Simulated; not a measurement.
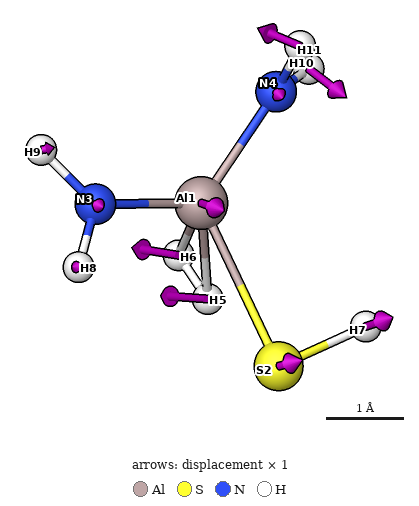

A relaxation of AlN₂H₇S (started from a transition state, displaced along its imaginary mode). The starting structure is drawn; purple arrows show the displacements, at their true length. The two geometries are superimposed by the best rigid fit.

The picture is a ball-and-stick view, seen at a tilt.

The calculation used an electronic-structure code, RKS PBE0-D4/def2-TZVP.

The input:
```yaml
crystal:
  periodic: [false, false, false]
  atoms:
    - {symbol: Al, position_ang: [-0.013493, -0.129903, -0.079033]}
    - {symbol: S, position_ang: [1.331683, 1.789792, -0.315900]}
    - {symbol: N, position_ang: [0.794988, -1.444357, -0.933353]}
    - {symbol: N, position_ang: [-0.995711, -0.376199, 1.381452]}
    - {symbol: H, position_ang: [-0.416099, 1.389292, -0.991910]}
    - {symbol: H, position_ang: [-1.051237, 0.970830, -1.100931]}
    - {symbol: H, position_ang: [0.726968, 2.338746, 0.751488]}
    - {symbol: H, position_ang: [1.680603, -1.295180, -1.392952]}
    - {symbol: H, position_ang: [0.458037, -2.376696, -1.114807]}
    - {symbol: H, position_ang: [-1.846295, 0.094237, 1.657998]}
    - {symbol: H, position_ang: [-0.669544, -0.960462, 2.137948]}
basis:
  gaussian: {orbitals: def2-TZVP}
hamiltonian: {xc: pbe0, dispersion: d4}
relax: {f_tol: 0.005, max_steps: 200}
```

Command:
```bash
dft run in.yaml --threads 4 --pin off --events-out ev --progress --plain --max-ram 9574MiB
```

Describe the change and its energy.

Answer. The largest move after the best rigid fit is that of H5, 1.11 Å. Largest moves by element: H 1.11 Å, Al 0.58 Å, S 0.44 Å, N 0.21 Å. Near-neighbour distances that change, for instance: S2–H5 1.916 → 3.331 Å, Al1–H6 1.826 → 3.160 Å, Al1–H5 1.818 → 3.050 Å, Al1–S2 2.356 → 2.192 Å. Bonds break, among them: Al1–H5 (1.82 → 3.05 Å), Al1–H6 (1.83 → 3.16 Å). Among the angles between lasting bonds that change: S2–Al1–N3 107.3° → 117.5°, Al1–N4–H10 128.7° → 125.0°, Al1–N4–H11 121.1° → 124.8°. Over 24 geometry steps the energy falls by 0.937 eV. The largest force component goes from 2 to 0.0017 eV/Å. The forces were under the threshold at step 12 (counted from 0), but the run went on from there.

A run of the PBE0-D4/def2-TZVP calculation behind this (11 atoms in its input) took 55 s of wall time on 4 threads of Arm Neoverse V1. The host was shared with other jobs. The program was a development build.
